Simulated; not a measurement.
# AlGaN2: random occupations of a lattice

The task, for AlGaN2: place the elements on a lattice in several ways and compare the relaxed cells.

Program: an electronic-structure code. Level of theory: DFT PBE, scalar-relativistic, plane waves, PAW. These are calculated values, not measurements.

1 further run of the same task is left out (it didn't finish). Runs told in other sessions of the task aren't counted.

## (1) The structure to begin with

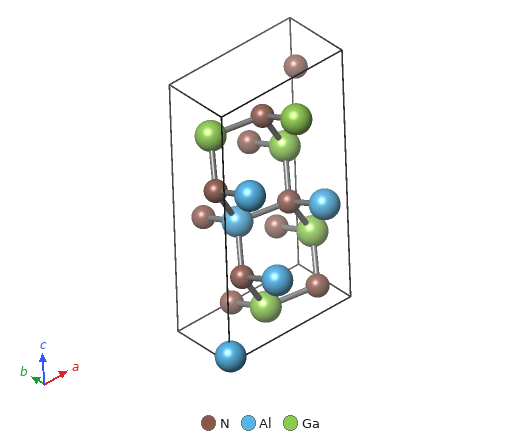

Start, viewed slightly off an axis; nitrogen brown, aluminium blue, gallium green. Each atom of the cell is drawn once.

The sites of an ideal zinc blende lattice, at a guessed lattice constant, take 5 Ga, 5 Al; 10 N (sublattices apart by semicolons), with a shake of 0.02 Å. Warren-Cowley parameters of the first shell (negative: unlike neighbours preferred): Al-Ga +0.00. In a cell this small the draw can fall short of the order aimed at.

The coordinates stand in the first input below.

## (2) Relaxing on a coarse mesh

A cheap relaxation: coarse mesh, no symmetry, loose thresholds.

input.yaml

```yaml
crystal:
  lattice:
    - [2.22279854, 2.22279854, 4.44559708]
    - [-2.22279854, -2.22279854, 4.44559708]
    - [6.66839562, -4.44559708, 2.22279854]
  atoms:
    - { symbol: "N", position: [0.5707818785, 0.8763272167, 0.5997396956] }
    - { symbol: "N", position: [0.4769171924, 0.3727954249, 0.7983524538] }
    - { symbol: "N", position: [0.9711209099, 0.8779613881, 0.7975749572] }
    - { symbol: "N", position: [0.3834185877, 0.8777726343, 0.000486676] }
    - { symbol: "N", position: [0.7706595536, 0.8814613127, 0.202947397] }
    - { symbol: "N", position: [0.6712431295, 0.3799585079, 0.3966899782] }
    - { symbol: "N", position: [0.1772734129, 0.8780726706, 0.4026890619] }
    - { symbol: "N", position: [0.0766932619, 0.3767806892, 0.6019951325] }
    - { symbol: "N", position: [0.8773918412, 0.3750847349, 0.0006857878] }
    - { symbol: "N", position: [0.269276919, 0.382018004, 0.2001404569] }
    - { symbol: Al, position: [0.1986262621, 0.9992585132, 0.5986866494] }
    - { symbol: Al, position: [0.9965995565, 0.004224449, 0.0017679003] }
    - { symbol: Al, position: [0.3978548393, 0.0035364122, 0.2013094919] }
    - { symbol: Al, position: [0.2985567258, 0.5061898638, 0.4003315092] }
    - { symbol: Al, position: [0.8025775022, 0.9997122944, 0.3998998714] }
    - { symbol: Ga, position: [0.1004064769, 0.4952414578, 0.8036211596] }
    - { symbol: Ga, position: [0.5963893238, 0.998218195, 0.8015179303] }
    - { symbol: Ga, position: [0.7037739032, 0.5033290465, 0.5965901957] }
    - { symbol: Ga, position: [0.5036851343, 0.5039215581, 0.9995121673] }
    - { symbol: Ga, position: [0.9026887085, 0.4982488658, 0.1982133196] }
  symmetry: { detect: false }
basis:
  ecutwfc: 420
kpoints:
  mp_grid: { grid: [3, 3, 2], shift: [0.0, 0.0, 0.5] }
hamiltonian:
  xc: pbe
scf:
  occupations: { method: gaussian, width: 0.1 }
  lower_state_search: "off"
output:
  forces: true
  stress: true
  eigenvalues: true
relax:
  adjacent_minimum: "off"
  f_tol: 0.04
  max_steps: 50
  cell: { stress_tol: 0.3 }
```

Command:

```
> dft run input.yaml --threads 4 --pin off --max-ram 9216MiB --backend cpu --events-out ev --progress --plain --runs-dir out
```

Log (excerpt; [...] marks lines left out):

```text
Warning: RAYON_NUM_THREADS=4 ignored (pool sized by the plan → 4); use --threads N
[...]
Pseudopotentials: kind: paw
Pseudopotential: N, paw, valence charge 5, recommended cutoff 420 eV (normal), N.paw
Pseudopotential: Al, paw, valence charge 3, recommended cutoff 420 eV (normal), Al.paw
Pseudopotential: Ga, paw, valence charge 13, recommended cutoff 420 eV (normal), Ga.paw
Functional definition: PBE
[...]
Crystal: 20 atoms, lattice volume = 219.650 Å³
Basis set: ecut = 420 eV, 4279 PW (Γ), exchange–correlation on 80×80×120 points (8 copies of the dense FFT grid, shifted against one another)
Bands: 85, of which v1, the nominal top of the filled ones, is band 65 counted from 1 (64 counted from 0)
Symmetry: 1 space group operations
[...]
relax step   3: F+E_penalty+E_count = -25460.49628805 eV  Δ(F+E_penalty+E_count) = -1.115e-1 eV  max|allowed force component| = 8.843e-2 eV/Å  Δτ_max = 0.0486 Å  P = -0.379 GPa  Ω = 224.407 Å³  energy of the carried Pulay correction = -1.468e-2 eV  (6 SCF iters, dr2 threshold 2.00e-6 eV, accepted)
[...]
relax step   4: F+E_penalty+E_count = -25460.49966583 eV  Δ(F+E_penalty+E_count) = -3.378e-3 eV  max|allowed force component| = 6.113e-3 eV/Å  Δτ_max = 0.0040 Å  P = -0.017 GPa  Ω = 223.965 Å³  energy of the carried Pulay correction = -1.332e-2 eV  (5 SCF iters, dr2 threshold 5.15e-7 eV, accepted)
[...]
SCF iter   3: F=—  HF=-25460.515031 eV  |F-HF|=—  |Δ(HF+E_count)|=   2.74e-4  Δρ=2.63e-5  dr2=1.57e-7  ethr=1.79e-9  ⟨swp⟩=2.1  Hψ=1164  notcnv=0
```

## (3) More of the same log: elements placed on the zinc blende lattice at random

Output, continued:

```text
SCF iter   4: F=—  HF=-25460.515040 eV  |F-HF|=—  |Δ(HF+E_count)|=   9.13e-6  Δρ=3.10e-6  dr2=1.19e-8  ethr=1.21e-10  ⟨swp⟩=2.0  Hψ=1350  notcnv=0
SCF iter   5: F=-25460.515040 eV  HF=-25460.515040 eV  |F-HF|=3.01e-8  |Δ(HF+E_count)|=   1.75e-8  Δρ=1.64e-6  dr2=2.80e-9  ethr=5.54e-12  ⟨swp⟩=8.7  Hψ=2809  notcnv=0
SCF 5 converged in 5 iterations: F = -25460.515040 eV  dr2 = 2.80e-9
relax step   5: F+E_penalty+E_count = -25460.51503975 eV  Δ(F+E_penalty+E_count) = -1.537e-2 eV  max|allowed force component| = 6.111e-3 eV/Å  Δτ_max = 0.0000 Å  P = +0.086 GPa  Ω = 223.965 Å³  stress off target by 9.59e-2 GPa  SCF on the basis re-selected at this cell (its energy is not comparable with the rows above)  (5 SCF iters)
basis re-selected at this cell: Δ(F+E_penalty+E_count) = -1.537e-2 eV, ΔP = +0.103 GPa vs the last step (what re-selecting the basis moved, of the pressure what is left beyond the Pulay correction that the steps carried, after the strain that the cell walked since its last selection, with what the two solves' SCF thresholds leave and, on support functions, any second-order correction that the steps lacked; it is no measure of the basis error at this ecutwfc). This SCF's stress stands 9.59e-2 GPa from its target on what of the cell is left free (relax.cell.stress_tol is 3.00e-1 GPa) and its largest allowed force component is 6.11e-3 eV/Å (relax.f_tol is 4.00e-2 eV/Å): within both
SCF converged after 5 iterations
Free energy (F): -25460.515040 eV
Harris-Foulkes:  -25460.515040 eV  (|F-HF|=3.01e-8)
Internal energy: -25460.515040 eV  (E = F + TS)
E sigma→0 (E₀):  -25460.515040 eV
Fermi energy:    9.705370 eV
--- Per-component energies (eV) ---
  E_band       = -28.619325
  E_kinetic    = 2022.309536
  E_local      = -13040.049735  (includes V_loc(G=0)·N_el)
  E_nonlocal   = 2647.603283
  E_hartree    = 5925.050874
  E_xc         = -1149.848565
  E_vxc        = -1206.153159  (∫ρ·V_xc dr)
  E_paw        = -13576.567617  (= ΣΔE_a)
  E_vpaw       = -2302.429679  (= ΣTr[D̂ρ^β])
  E_aug_tail   = 0.000672  (compensation charges beyond the density's cutoff)
  E_ewald      = -8289.013487
  E_smearing   = -0.000000  (= −TS)
  E_closure    = -0.000000  (closes the sum)
  Σ components = -25460.515040   (vs F -25460.515040, Δ=0.00e0)
--- Forces (eV/Å), atoms counted from 1 ---
  atom   1  N     -0.00203459     0.00075998    -0.00202191
  atom   2  N      0.00009693    -0.00240223    -0.00087960
  atom   3  N      0.00271153    -0.00018468    -0.00133849
  atom   4  N      0.00400710    -0.00036735     0.00018259
  atom   5  N      0.00212042     0.00400369    -0.00187172
  atom   6  N     -0.00611046     0.00192598    -0.00092141
  atom   7  N      0.00011428     0.00164165    -0.00266829
  atom   8  N     -0.00189388     0.00361592     0.00061933
  atom   9  N      0.00417398    -0.00147649     0.00105823
  atom  10  N      0.00022878    -0.00226156     0.00081834
  atom  11  Al     0.00192205    -0.00200800     0.00191439
  atom  12  Al    -0.00452665     0.00342001     0.00069002
  atom  13  Al    -0.00323226     0.00105024     0.00052140
  atom  14  Al     0.00365095    -0.00380299    -0.00140924
  atom  15  Al     0.00116970    -0.00066879    -0.00152539
  atom  16  Ga    -0.00328105     0.00178321     0.00349153
  atom  17  Ga     0.00093321    -0.00004955     0.00106516
  atom  18  Ga    -0.00401815     0.00239009     0.00539669
  atom  19  Ga     0.00250862    -0.00352214    -0.00130545
  atom  20  Ga     0.00147356    -0.00384153    -0.00182292
  max |Σ_I F_I| component: 1.41e-5 eV/Å
--- Stress (GPa, compression-positive) ---
        0.086955       0.002037       0.005120
        0.002037       0.091396       0.006581
        0.005121       0.006582       0.078345
  P = ⅓ Tr σ = 0.0856 GPa (0.856 kbar)
--- Band table (eV; the first three rows and the last of 9) ---
  k-point 0: bands = ["-7.1628", "-6.6612", "-6.4290", "-6.1913", "-6.0774", "-6.0267", "-5.9386", "-5.9068", "-5.6933", "-5.0807", "-4.9973", "-4.9776", "-4.9532", "-4.9302", "-4.9245", "-4.9106", "-4.8800", "-4.8747", "-4.8508", "-4.8340", "-4.8141", "-4.7941", "-4.7841", "-4.7789", "-4.7713", "-4.7360", "-4.7330", "-4.5936", "-4.1222", "-3.9403", "-3.7918", "-3.5851", "-3.4886", "-3.3444", "-3.0724", "1.7212", "1.8410", "2.4375", "2.6414", "2.8025", "3.1419", "3.3165", "3.6143", "4.0841", "4.5870", "4.9622", "5.0016", "5.0460", "5.1155", "5.2830", "5.4336", "5.9444", "6.2581", "6.3843", "6.5067", "6.8504", "6.8629", "6.9626", "7.1729", "7.2522", "7.3007", "7.5005", "7.7974", "7.9614", "8.1489", "11.2618", "11.8232", "13.2441", "13.5902", "13.9530", "14.1524", "14.1900", "14.5649", "14.8360", "15.2673", "15.6359", "15.6904", "16.0957", "16.4667", "16.6008", "16.7611", "17.0816", "17.6452", "18.0546", "18.4492"]
  k-point 1: bands = ["-6.8848", "-6.5359", "-6.3955", "-6.2267", "-6.1221", "-6.0266", "-5.9679", "-5.9199", "-5.6897", "-5.1530", "-4.9756", "-4.9607", "-4.9408", "-4.9289", "-4.9149", "-4.9002", "-4.8949", "-4.8614", "-4.8555", "-4.8379", "-4.8231", "-4.8084", "-4.7834", "-4.7713", "-4.7521", "-4.7511", "-4.7355", "-4.5879", "-4.3219", "-4.1154", "-3.9236", "-3.7285", "-3.6165", "-3.4662", "-3.1854", "2.2633", "2.6135", "2.7149", "2.8272", "3.2209", "3.2664", "3.3241", "3.5176", "4.2731", "4.4508", "4.7274", "4.8621", "5.1742", "5.5227", "5.7243", "5.8355", "5.8693", "5.9353", "5.9983", "6.2100", "6.6462", "6.6890", "6.7105", "6.8699", "6.9944", "7.0183", "7.1408", "7.3434", "7.6403", "7.9254", "12.4794", "13.0357", "13.5413", "13.6177", "13.8244", "14.0751", "14.2612", "14.3932", "14.4274", "14.9012", "15.5144", "15.9093", "15.9664", "16.3257", "16.8664", "17.1446", "17.2995", "17.4316", "17.5984", "17.9743"]
  k-point 2: bands = ["-6.8845", "-6.5424", "-6.3773", "-6.2465", "-6.1103", "-6.0331", "-5.9671", "-5.9184", "-5.6900", "-5.1523", "-4.9744", "-4.9647", "-4.9397", "-4.9274", "-4.9117", "-4.8992", "-4.8927", "-4.8640", "-4.8507", "-4.8385", "-4.8280", "-4.8007", "-4.7838", "-4.7694", "-4.7591", "-4.7455", "-4.7371", "-4.6137", "-4.2935", "-4.1167", "-3.9350", "-3.7357", "-3.6106", "-3.4628", "-3.1863", "2.2610", "2.6104", "2.7217", "2.8343", "3.2021", "3.2783", "3.3162", "3.5237", "4.2694", "4.4659", "4.7053", "4.8728", "5.1716", "5.5195", "5.7326", "5.8445", "5.8753", "5.9120", "6.0112", "6.2029", "6.6457", "6.6661", "6.7373", "6.8661", "6.9889", "7.0202", "7.1443", "7.3464", "7.6379", "7.9255", "12.4862", "13.0315", "13.4990", "13.6442", "13.8379", "14.0568", "14.2750", "14.4038", "14.4278", "14.8870", "15.5105", "15.9274", "16.0246", "16.2431", "16.8988", "17.1557", "17.2932", "17.4437", "17.5335", "17.9555"]
  k-point 8: bands = ["-6.6228", "-6.4498", "-6.3759", "-6.1867", "-6.1480", "-6.0910", "-5.9767", "-5.9435", "-5.7123", "-5.2480", "-4.9654", "-4.9362", "-4.9289", "-4.9221", "-4.9115", "-4.8977", "-4.8851", "-4.8719", "-4.8530", "-4.8315", "-4.8191", "-4.8015", "-4.7766", "-4.7585", "-4.7413", "-4.7303", "-4.6954", "-4.6005", "-4.4180", "-4.2850", "-4.0952", "-3.9368", "-3.6659", "-3.4643", "-3.2084", "2.0582", "2.3906", "2.7182", "3.1076", "3.2329", "3.5333", "3.8088", "4.0841", "4.1664", "4.4824", "4.6493", "5.1280", "5.2696", "5.3928", "5.5584", "5.7921", "5.9564", "6.0443", "6.2308", "6.4827", "6.5653", "6.6091", "6.7036", "6.7796", "7.0473", "7.0736", "7.1627", "7.2852", "7.3460", "7.5003", "12.5933", "13.0405", "13.1669", "13.4941", "13.7015", "13.9525", "14.3386", "14.5847", "14.6625", "15.1553", "15.5996", "15.8178", "15.9009", "16.0957", "16.2170", "16.7684", "16.8526", "17.1862", "17.4251", "17.6933"]
--- Relaxed structure (4 steps of the walk, 4 accepted, 1 SCFs on fresh bases) ---
  F+E_penalty+E_count = -25460.51503975 eV   max|allowed force component| = 6.111e-3 eV/Å   (the final SCF, on the basis selected at the relaxed cell)
  cell:  # Å, volume = 223.9646 Å³
    - [2.2370832395273506, 2.237104007716937, 4.4740024171687685]
    - [-2.2372768566880556, -2.237330785177619, 4.474212614479462]
    - [6.712315009224246, -4.475314756451039, 2.23702193377187]
  atoms:
    - { symbol: N, position: [0.5725231399121391, 0.8830634960689091, 0.5938821481014704] }
    - { symbol: N, position: [0.4759326209402475, 0.37927327968683017, 0.8007778780960114] }
    - { symbol: N, position: [0.9825155817610927, 0.8836186217096156, 0.7993549537988485] }
    - { symbol: N, position: [0.36583550065599046, 0.8837606846129828, 0.007262493544742095] }
    - { symbol: N, position: [0.7714207537471415, 0.8852765738296929, 0.19944903573289105] }
    - { symbol: N, position: [0.6677891127247231, 0.37030268256980214, 0.3993510463081868] }
    - { symbol: N, position: [0.1733686088086569, 0.8749263620887725, 0.4006598294842626] }
    - { symbol: N, position: [0.08321064119623434, 0.37087867547973613, 0.5939570397817534] }
    - { symbol: N, position: [0.8789668199723555, 0.3690033495543237, -0.0006559664815910548] }
    - { symbol: N, position: [0.27635701035385285, 0.37030266658252364, 0.20734004072134768] }
    - { symbol: Al, position: [0.2008372479081777, 1.0017567338137412, 0.5975257657779384] }
    - { symbol: Al, position: [0.999496080295825, 0.001436123229930808, 0.0009305636199045927] }
    - { symbol: Al, position: [0.39823194113428334, 0.0015826418476641013, 0.2036364283855235] }
    - { symbol: Al, position: [0.29921937120513054, 0.5025270220948421, 0.4004495170336917] }
    - { symbol: Al, position: [0.8012383331952408, 1.001573142357221, 0.3981583900118522] }
    - { symbol: Ga, position: [0.10018690284587389, 0.5024955927047687, 0.7980797666236512] }
    - { symbol: Ga, position: [0.5999388715085009, 1.0015119552287692, 0.8004297705621094] }
    - { symbol: Ga, position: [0.7014199893083951, 0.5021766143940166, 0.5973511043848339] }
    - { symbol: Ga, position: [0.4979761872200206, 0.5024983244531191, 1.0039057317608164] }
    - { symbol: Ga, position: [0.8994704045061152, 0.5021486967927388, 0.2009062543517549] }
```

Run time: 15 s. Hardware: 4 threads of Intel Xeon 6975P-C (Granite Rapids), shared host; peak memory 0.78 GiB.

The steps of the relaxation:

| step | energy from step 1 (eV/cell) | largest force component (eV/Å) | pressure (GPa) | volume (Å³) |
| --- | --- | --- | --- | --- |
| 1 | 0.0000 | 1.8530 | 4.45 | 219.65 |
| 2 | -0.3834 | 0.9203 | 1.56 | 222.32 |
| 3 | -0.4949 | 0.0884 | -0.38 | 224.41 |
| 4 | -0.4983 | 0.0061 | -0.02 | 223.96 |
| 5 | -0.5137 | 0.0061 | 0.09 | 223.96 |

Step 1 is the start. Step 5 repeats the geometry before on a plane-wave basis chosen anew for that cell, so the energy can jump there without any move; the table keeps such jumps.

| input's cell | before | after | change |
| --- | --- | --- | --- |
| a (Å) | 5.445 | 5.480 | +0.6 % |
| b (Å) | 5.445 | 5.480 | +0.6 % |
| c (Å) | 8.317 | 8.372 | +0.7 % |
| volume (Å³/atom) | 10.98 | 11.20 | +2.0 % |

The largest move, 0.09 Å, apart from the change of the cell, is shared by several atoms, N4 among them.

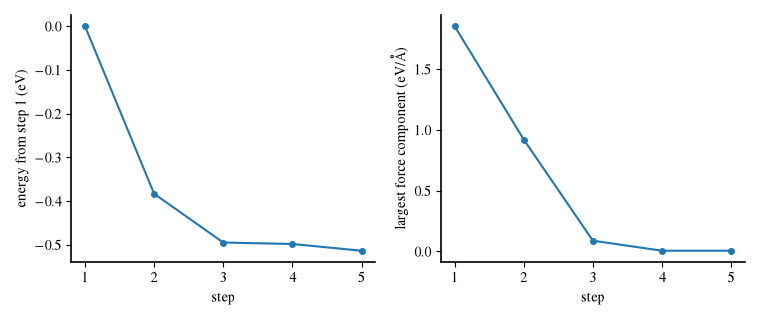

Energy and largest force along the relaxation.

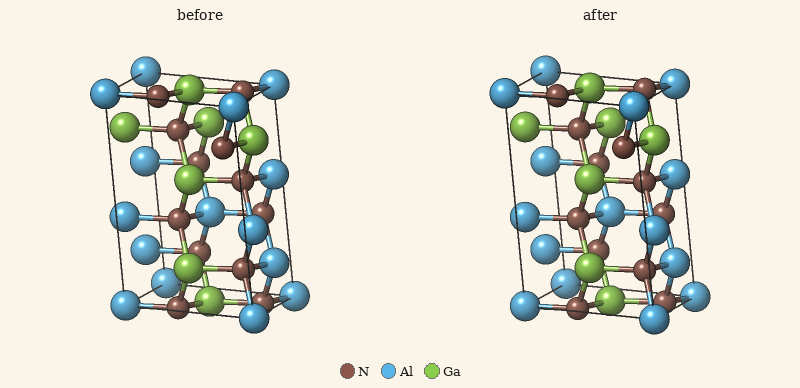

Before and after, at one scale, seen slightly off an axis. One cell is drawn; atoms on the faces stand again on the opposite ones.

(Part 1 of 4 ends here.)
